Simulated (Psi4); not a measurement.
## Excited-state calculation of CH4Ga

- system: CH4Ga, multiplicity 2
- method: TDA (GAM)/def2-SV(P), UKS (Psi4 1.11)

A bond length was changed on purpose from its optimised value.

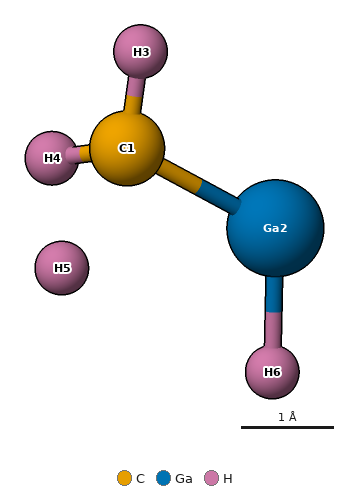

Fig. 1: The structure as given in the input (ball-and-stick view, seen at a tilt; atoms are numbered from 1 in the order of the input). Sticks mark near contacts. Bond lengths as drawn: C–Ga 1.99 Å, C–H 1.09 Å and Ga–H 1.60 Å.

Input file (input.dat):
```python
memory 1.6 GB

molecule {
  0 2
  C
  Ga 1 R2
  H 1 R3 2 A3
  H 1 R4 3 A4 2 D4
  H 1 R5 3 A5 4 D5
  H 2 R6 1 A6 3 D6

  R2 = 1.989845
  R3 = 1.088881
  A3 = 113.10763
  R4 = 1.094527
  A4 = 109.13126
  D4 = -120.89975
  R5 = 2.7356
  A5 = 109.31474
  D5 = -117.70935
  R6 = 1.602646
  A6 = 119.26959
  D6 = 177.57156
}

set {
  basis def2-SV(P)
  reference uks
  save_jk true
}

from psi4.driver.procrouting.response.scf_response import tdscf_excitations
E, wfn = energy('gam', return_wfn=True)
states = tdscf_excitations(wfn, states=6, tda=True)
```

Machine: 1 thread of INTEL XEON PLATINUM @ 2.30GHz (Emerald Rapids), 24 GiB of memory available, shared host.

Launch command:
```bash
psi4 -n 1 input.dat output.dat
```

The program's output:
```
Psi4 1.11 release

   => Loading Basis Set <=

    Name: DEF2-SV(P)
    Role: ORBITAL
    Keyword: BASIS

         ---------------------------------------------------------
                                   SCF
                              UKS Reference
                        1 Threads,   1525 MiB Core
         ---------------------------------------------------------

  ==> Geometry <==

    Molecular point group: c1
    Full point group: C1

    Geometry (in Angstrom), charge = 0, multiplicity = 2:

       Center              X                  Y                   Z               Mass
    ------------   -----------------  -----------------  -----------------  -----------------
         C            0.016319573472     0.027208129359    -1.627609927624    12.000000000000
         GA           0.016319573472     0.027208129359     0.362235072376    68.925573500000
         H            0.016319573472     1.028727381545    -2.054951734216     1.007825032230
         H            0.903626680798    -0.511135716817    -1.975261123943     1.007825032230
         H           -2.187445683104    -1.332758758745    -2.509321965179     1.007825032230
         H           -0.042917360016    -1.369570734266     1.145799998313     1.007825032230

  Running in c1 symmetry.

  Rotational constants: A =      1.61361  B =      0.28245  C =      0.26043 [cm^-1]
  Rotational constants: A =  48374.86415  B =   8467.75218  C =   7807.52411 [MHz]
  Nuclear repulsion =   85.663481597971256

  Charge       = 0
  Multiplicity = 2
  Electrons    = 41
  Nalpha       = 21
  Nbeta        = 20

  ==> Algorithm <==

  SCF Algorithm Type is DF.
  DIIS enabled.
  MOM disabled.
  Fractional occupation disabled.
  Guess Type is SAD.
  Energy threshold   = 1.00e-06
  Density threshold  = 1.00e-06
  Integral threshold = 1.00e-12

  ==> Primary Basis <==

  Basis Set: DEF2-SV(P)
    Blend: DEF2-SV(P)
    Number of shells: 26
    Number of basis functions: 54
    Number of Cartesian functions: 58
    Spherical Harmonics?: true
    Max angular momentum: 2

  ==> DFT Potential <==

   => LibXC <=

    Version 7.1.2

   => Composite Functional: GAM <=

   GAM GGA Minessota Exchange-Correlation Functional

    Deriv               =              1
    GGA                 =           TRUE
    Meta                =          FALSE

    Exchange Hybrid     =          FALSE
    MP2 Hybrid          =          FALSE

   => Exchange Functionals <=

    1.0000     XC_GGA_X_GAM

   => Correlation Functionals <=

    1.0000     XC_GGA_C_GAM

   => LibXC Density Thresholds  <==

    XC_GGA_C_GAM:  1.00E-14
    XC_GGA_X_GAM:  1.00E-14

   => Molecular Quadrature <=

    Radial Scheme          =       TREUTLER
    Pruning Scheme         =           NONE
    Nuclear Scheme         =       TREUTLER

    Blocking Scheme        =         OCTREE
    BS radius alpha        =              1
    Pruning alpha          =              1
    Radial Points          =             75
    Spherical Points       =            302
    Total Points           =         131361
    Total Blocks           =           1031
    Max Points             =            256
    Max Functions          =             54
    Weights Tolerance      =       1.00E-15

   => Loading Basis Set <=

    Name: (DEF2-SV(P) AUX)
    Role: JKFIT
    Keyword: DF_BASIS_SCF

  ==> Integral Setup <==

  DFHelper Memory: AOs need 0.011 GiB; user supplied 0.952 GiB.
  SCF_SUBTYPE=INCORE selected. In-core MEM_DF algorithm will be used.
  Using in-core AOs.

  ==> MemDFJK: Density-Fitted J/K Matrices <==

    J tasked:                   Yes
    K tasked:                    No
    wK tasked:                   No
    Memory [MiB]:               974
    Algorithm:                 Core
    Schwarz Cutoff:           1E-12
    Mask sparsity (%):       0.3429
    Fitting Condition:        1E-10

   => Auxiliary Basis Set <=

  Basis Set: (DEF2-SV(P) AUX)
    Blend: DEF2-UNIVERSAL-JKFIT
    Number of shells: 109
    Number of basis functions: 413
    Number of Cartesian functions: 540
    Spherical Harmonics?: true
    Max angular momentum: 5

  Cached 100.0% of DFT collocation blocks in 0.166 [GiB].

  Minimum eigenvalue in the overlap matrix is 1.8230785237E-02.
  Reciprocal condition number of the overlap matrix is 3.9834793566E-03.
    Using symmetric orthogonalization.

  ==> Pre-Iterations <==

  SCF Guess: Superposition of Atomic Densities via on-the-fly atomic UHF (no occupation information).

   -------------------------
    Irrep   Nso     Nmo
   -------------------------
     A         54      54
   -------------------------
    Total      54      54
   -------------------------

  ==> Iterations <==

                           Total Energy        Delta E     RMS |[F,P]|

   @DF-UKS iter SAD: -1962.33014133950951   -1.96233e+03   0.00000e+00
   @DF-UKS iter   1: -1963.73487808464438   -1.40474e+00   4.74237e-02 ADIIS/DIIS
   @DF-UKS iter   2: -1909.51701380622717    5.42179e+01   1.30852e-01 ADIIS
   @DF-UKS iter   3: -1963.98018430340062   -5.44632e+01   5.19421e-02 ADIIS/DIIS
   @DF-UKS iter   4: -1965.68965988076934   -1.70948e+00   1.36062e-02 ADIIS/DIIS
   @DF-UKS iter   5: -1965.55724503599140    1.32415e-01   1.38452e-02 ADIIS/DIIS
   @DF-UKS iter   6: -1966.09544396979095   -5.38199e-01   2.42094e-03 ADIIS/DIIS
   @DF-UKS iter   7: -1966.05228317929914    4.31608e-02   3.69096e-03 ADIIS/DIIS
   @DF-UKS iter   8: -1966.12086087525267   -6.85777e-02   3.25856e-04 ADIIS/DIIS
   @DF-UKS iter   9: -1966.12166465287078   -8.03778e-04   2.59002e-04 ADIIS/DIIS
   @DF-UKS iter  10: -1966.12220284050341   -5.38188e-04   2.24934e-04 ADIIS/DIIS
   @DF-UKS iter  11: -1966.12272723026422   -5.24390e-04   2.34979e-04 ADIIS/DIIS
   @DF-UKS iter  12: -1966.12349393195632   -7.66702e-04   2.05446e-04 ADIIS/DIIS
   @DF-UKS iter  13: -1966.12367432651536   -1.80395e-04   6.59936e-05 DIIS
   @DF-UKS iter  14: -1966.12369632123750   -2.19947e-05   2.21326e-05 DIIS
   @DF-UKS iter  15: -1966.12370467275787   -8.35152e-06   7.27105e-06 DIIS
   @DF-UKS iter  16: -1966.12370488725946   -2.14502e-07   3.57895e-06 DIIS
   @DF-UKS iter  17: -1966.12370492634750   -3.90880e-08   1.36153e-06 DIIS
   @DF-UKS iter  18: -1966.12370495479581   -2.84483e-08   6.47209e-07 DIIS
  Energy and wave function converged.

  ==> Post-Iterations <==

   Electrons on quadrature grid:
      Nalpha   =   20.9999990277 ; deviation = -9.723e-07
      Nbeta    =   20.0000010888 ; deviation = 1.089e-06
      Ntotal   =   41.0000001165 ; deviation = 1.165e-07

   @Spin Contamination Metric:   3.073981426E-01
   @S^2 Expected:                7.500000000E-01
   @S^2 Observed:                1.057398143E+00
   @S   Expected:                5.000000000E-01
   @S   Observed:                5.000000000E-01

    Orbital Energies [Eh]
    ---------------------

    Alpha Occupied:

       1A   -370.303820     2A    -45.475693     3A    -40.455167
       4A    -40.452961     5A    -40.451394     6A     -9.944990
       7A     -5.345191     8A     -3.681633     9A     -3.674751
      10A     -3.669423    11A     -0.785992    12A     -0.784439
      13A     -0.781488    14A     -0.778082    15A     -0.776917
      16A     -0.577869    17A     -0.377390    18A     -0.354688
      19A     -0.258850    20A     -0.247030    21A     -0.175850

    Alpha Virtual:

      22A     -0.127843    23A     -0.062850    24A      0.033919
      25A      0.066439    26A      0.089324    27A      0.125739
      28A      0.137632    29A      0.237473    30A      0.257810
      31A      0.297169    32A      0.313661    33A      0.318814
      34A      0.357717    35A      0.416008    36A      0.442449
      37A      0.492965    38A      0.566387    39A      0.585352
      40A      0.618706    41A      0.656867    42A      0.678440
      43A      0.722778    44A      0.756805    45A      1.673765
      46A      1.681123    47A      1.792290    48A      1.882569
      49A      1.939593    50A      1.956003    51A      1.981824
      52A      2.046082    53A      2.104816    54A      2.241163

    Beta Occupied:

       1A   -370.303109     2A    -45.475943     3A    -40.455171
       4A    -40.452806     5A    -40.451298     6A     -9.948140
       7A     -5.345123     8A     -3.681393     9A     -3.674076
      10A     -3.669423    11A     -0.784260    12A     -0.781897
      13A     -0.780295    14A     -0.776076    15A     -0.774745
      16A     -0.595127    17A     -0.369844    18A     -0.358686
      19A     -0.256666    20A     -0.207603

    Beta Virtual:

      21A     -0.133359    22A     -0.099276    23A     -0.068702
      24A      0.024225    25A      0.052493    26A      0.075559
      27A      0.119528    28A      0.130130    29A      0.228376
      30A      0.247917    31A      0.291449    32A      0.329853
      33A      0.344339    34A      0.372145    35A      0.421228
      36A      0.441274    37A      0.479049    38A      0.543975
      39A      0.567462    40A      0.623248    41A      0.643374
      42A      0.672801    43A      0.710844    44A      0.765823
      45A      1.643043    46A      1.650072    47A      1.764276
      48A      1.842819    49A      1.955260    50A      1.977239
      51A      1.991484    52A      2.055754    53A      2.098515
      54A      2.239032

    Final Occupation by Irrep:
              A
    DOCC [    20 ]
    SOCC [     1 ]
    NA   [    21 ]
    NB   [    20 ]

  @DF-UKS Final Energy: -1966.12370495479581

   => Energetics <=

    Nuclear Repulsion Energy =             85.6634815979712556
    One-Electron Energy =               -2910.5505902401955609
    Two-Electron Energy =                 942.0382650620883851
    DFT Exchange-Correlation Energy =     -83.2748613746600910
    Empirical Dispersion Energy =           0.0000000000000000
    VV10 Nonlocal Energy =                  0.0000000000000000
    Total Energy =                      -1966.1237049547958122

  UHF NO Occupations:
  HONO-2 :   19  A 1.9995931
  HONO-1 :   20  A 1.8336272
  HONO-0 :   21  A 1.0000000
  LUNO+0 :   22  A 0.1663728
  LUNO+1 :   23  A 0.0004069
  LUNO+2 :   24  A 0.0003795
  LUNO+3 :   25  A 0.0002284

Computation Completed

Properties will be evaluated at   0.000000,   0.000000,   0.000000 [a0]

Properties computed using the SCF density matrix

 Multipole Moments:

 ------------------------------------------------------------------------------------
     Multipole            Electronic (a.u.)      Nuclear  (a.u.)        Total (a.u.)
 ------------------------------------------------------------------------------------

 L = 1.  Multiply by 2.5417464519 to convert [e a0] to [Debye]
 Dipole X            :          1.5664112           -1.3352664            0.2311448
 Dipole Y            :          2.6201040           -2.2261674            0.3939366
 Dipole Z            :          7.8252035           -7.4268262            0.3983773
 Magnitude           :                                                    0.6060680

 ------------------------------------------------------------------------------------

	total time  =          5 seconds =       0.08 minutes

******************************************************************************************
**********                               WARNING                                **********
**********       The names of excited state variables changed between 1.5       **********
**********     and 1.6. For a quick solution, remove the symmetry specifier     **********
**********   from the variable name. For full details, see 'Notes on Psivars'   **********
**********                        in the documentation.                         **********
******************************************************************************************

         ---------------------------------------------------------
                         TDSCF excitation energies
         ---------------------------------------------------------

  ==> Options <==

     Residual threshold  : 1.0000e-04
     Initial guess       : denominators
     Reference           : UHF
     Solver type         : TDA (Davidson)

  ==> Requested Excitations <==

      6 singlet states with A symmetry

  ==> Seeking the lowest 6 singlet states with A symmetry

                         Generalized Davidson Solver

  ==> Options <==

    Max number of iterations        = 60
    Eigenvector tolerance           = 1.0000e-04
    Max number of expansion vectors = 1200

  => Iterations <=
                           Max[D[value]]     Max[|R|]   # vectors
  DavidsonSolver iter   1:   1.44273e-01  6.23166e-02     24
  DavidsonSolver iter   2:   6.40772e-03  1.01481e-02     30
  DavidsonSolver iter   3:   1.58300e-04  1.88483e-03     36
  DavidsonSolver iter   4:   4.72030e-06  1.97782e-04     42
  DavidsonSolver iter   5:   5.69030e-08  1.82949e-05     48      Converged

******************************************************************************************
**********                               WARNING                                **********
**********  Length-gauge rotatory strengths are **NOT** gauge-origin invariant  **********
******************************************************************************************

                                    Excitation Energy         Total Energy        Oscillator Strength             Rotatory Strength
     #   Sym: GS->ES (Trans)        au              eV              au          au (length)    au (velocity)    au (length)    au (velocity)
    ---- -------------------- --------------- --------------- --------------- --------------- --------------- --------------- ---------------
     1        A->A (1 A)       0.05030         1.36875        -1966.07340      0.0169          0.0136          0.0793         -0.0690
     2        A->A (1 A)       0.08445         2.29808        -1966.03925      0.0305          0.0032          0.1285         -0.0472
     3        A->A (1 A)       0.10153         2.76279        -1966.02217      0.0408          0.0187         -0.0065         -0.0052
     4        A->A (1 A)       0.11240         3.05845        -1966.01131      0.0087          0.0014         -0.0459          0.0086
     5        A->A (1 A)       0.11718         3.18859        -1966.00653      0.0057          0.0017         -0.0016         -0.0043
     6        A->A (1 A)       0.14040         3.82051        -1965.98330      0.0061          0.0008         -0.0264          0.0337

Contributing excitations
Only contributions with abs(coeff) > 1.00e-01 will be printed:

Excited State    1 (1 A):   0.05030 au   905.82 nm f = 0.0169
Alpha orbitals:
  Sums of squares: Xssq =  8.203014e-01
     21a (a) ->  22a (a)   -0.902454 (81.442%)
Beta orbitals:
  Sums of squares: Xssq =  1.796986e-01
     20a (b) ->  21a (b)   -0.377218 (14.229%)
     20a (b) ->  23a (b)    0.135163 ( 1.827%)

Excited State    2 (1 A):   0.08445 au   539.51 nm f = 0.0305
Alpha orbitals:
  Sums of squares: Xssq =  2.537868e-01
     19a (a) ->  22a (a)    0.108028 ( 1.167%)
     21a (a) ->  22a (a)    0.345805 (11.958%)
     21a (a) ->  23a (a)   -0.339755 (11.543%)
Beta orbitals:
  Sums of squares: Xssq =  7.462132e-01
     20a (b) ->  21a (b)   -0.853306 (72.813%)

Excited State    3 (1 A):   0.10153 au   448.76 nm f = 0.0408
Alpha orbitals:
  Sums of squares: Xssq =  4.717563e-01
     20a (a) ->  22a (a)   -0.595329 (35.442%)
     21a (a) ->  23a (a)    0.324448 (10.527%)
Beta orbitals:
  Sums of squares: Xssq =  5.282437e-01
     20a (b) ->  21a (b)   -0.172541 ( 2.977%)
     20a (b) ->  22a (b)   -0.661466 (43.754%)
     20a (b) ->  23a (b)   -0.201357 ( 4.054%)

Excited State    4 (1 A):   0.11240 au   405.38 nm f = 0.0087
Alpha orbitals:
  Sums of squares: Xssq =  5.736273e-01
     20a (a) ->  22a (a)    0.202189 ( 4.088%)
     21a (a) ->  23a (a)    0.727123 (52.871%)
Beta orbitals:
  Sums of squares: Xssq =  4.263727e-01
     19a (b) ->  21a (b)   -0.181019 ( 3.277%)
     20a (b) ->  21a (b)   -0.198101 ( 3.924%)
     20a (b) ->  22a (b)    0.387743 (15.034%)
     20a (b) ->  23a (b)   -0.438798 (19.254%)

Excited State    5 (1 A):   0.11718 au   388.84 nm f = 0.0057
Alpha orbitals:
  Sums of squares: Xssq =  4.662973e-01
     19a (a) ->  22a (a)    0.647059 (41.868%)
     20a (a) ->  22a (a)    0.176420 ( 3.112%)
Beta orbitals:
  Sums of squares: Xssq =  5.337027e-01
     19a (b) ->  21a (b)    0.701034 (49.145%)
     20a (b) ->  22a (b)   -0.144923 ( 2.100%)
     20a (b) ->  23a (b)   -0.112224 ( 1.259%)

Excited State    6 (1 A):   0.14040 au   324.52 nm f = 0.0061
Alpha orbitals:
  Sums of squares: Xssq =  4.592569e-01
     19a (a) ->  22a (a)   -0.662089 (43.836%)
Beta orbitals:
  Sums of squares: Xssq =  5.407431e-01
     19a (b) ->  21a (b)    0.605323 (36.642%)
     19a (b) ->  22a (b)    0.164038 ( 2.691%)
     20a (b) ->  23a (b)   -0.364324 (13.273%)

******************************************************************************************
**********                               WARNING                                **********
**********       The names of excited state variables changed between 1.5       **********
**********     and 1.6. For a quick solution, remove the symmetry specifier     **********
**********   from the variable name. For full details, see 'Notes on Psivars'   **********
**********                        in the documentation.                         **********
******************************************************************************************

    Psi4 run time: 0:00:11.78
```

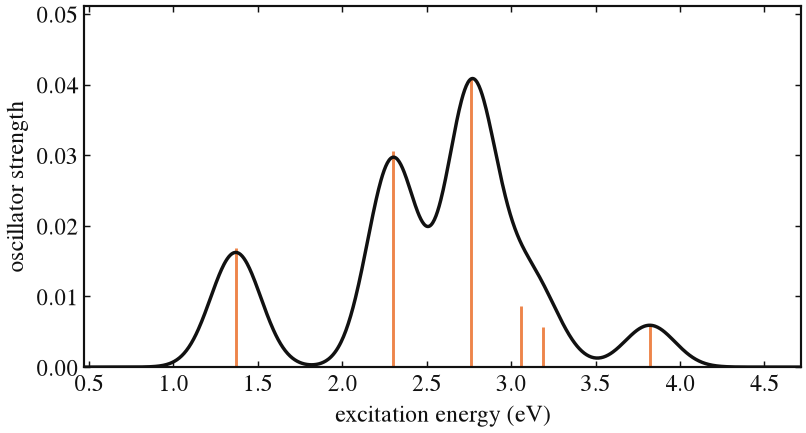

Fig. 2: Computed excitations as sticks (degenerate states added up, dark ones marked on the axis), with a Gaussian envelope of 0.35 eV full width at half maximum, scaled to the tallest. Of the 6 states the lowest lies at 1.37 eV (f = 0.017); the strongest line is at 2.76 eV, or 449 nm (f = 0.041).

Summary:

```csv
quantity,value
outcome,converged
total energy,−1966.123705 hartree
basis functions,54
⟨S²⟩,1.057
dipole moment,1.54 D
lowest excitation,1.37 eV
wall time,13 s
peak memory,0.4 GiB
```

Notes:

The record of the run, not the program, notes: spin contaminated. ⟨S²⟩ is 1.06 against 0.75 for a pure state: the solution is spin-contaminated.
